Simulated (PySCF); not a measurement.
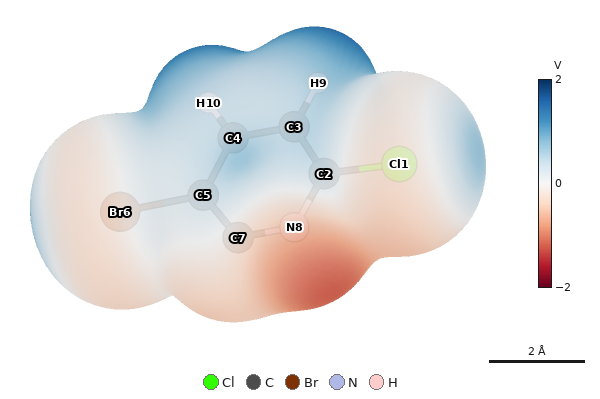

*C$_{5}$H$_{2}$BrClN (doublet). The electrostatic potential painted on the density surface at 0.002 e/bohr³, seen at a tilt; the colour scale runs from red (negative) to blue (positive).*

Geometry: GFN2-xTB.

These are results of UKS B3LYP, def2-TZVP-core on Br, pcH-1 on C Cl H N, non-relativistic, mean-field spin-orbit, GIAO (PySCF 2.14.0, density-fitted response routines), not measurements.

Input

```
{"job": {"kind": "epr", "basis": "pcH-1"}, "charge": 0, "multiplicity": 2}
Cl    -3.083993    -0.519194     0.011699
C     -1.378914    -0.428844    -0.008061
C     -0.704552     0.786192     0.060248
C      0.680422     0.779360     0.038014
C      1.367538    -0.430658    -0.051814
Br     3.254839    -0.475859    -0.085436
C      0.584892    -1.564488    -0.113226
N     -0.690790    -1.557607    -0.092163
H     -1.255025     1.710192     0.128444
H      1.234465     1.705560     0.089768
```

Launched as:

```sh
OMP_NUM_THREADS=1 python probes_run.py task.json out
```

### Which sites attract a positive test charge, and which a negative one?

A positive charge is drawn to the negative regions and a negative charge to the positive ones. The most negative region (about −1.2 V) lies over N8, the most positive (about +1.5 V) over H9 and H10. Cl1 shows a σ-hole: about +0.7 V at the tip opposite its bond, against about −0.2 V on its flanks. Br6 shows a σ-hole: about +1.1 V at the tip opposite its bond, against about −0.2 V on its flanks. N8 is the likeliest acceptor of a hydrogen bond.

Run time: the PySCF run behind this (10 atoms in its input) needed 2.5 min (wall time) on one thread of Intel Xeon Platinum 8581C, with a peak memory of 1.3 GiB. The host was shared with other jobs.
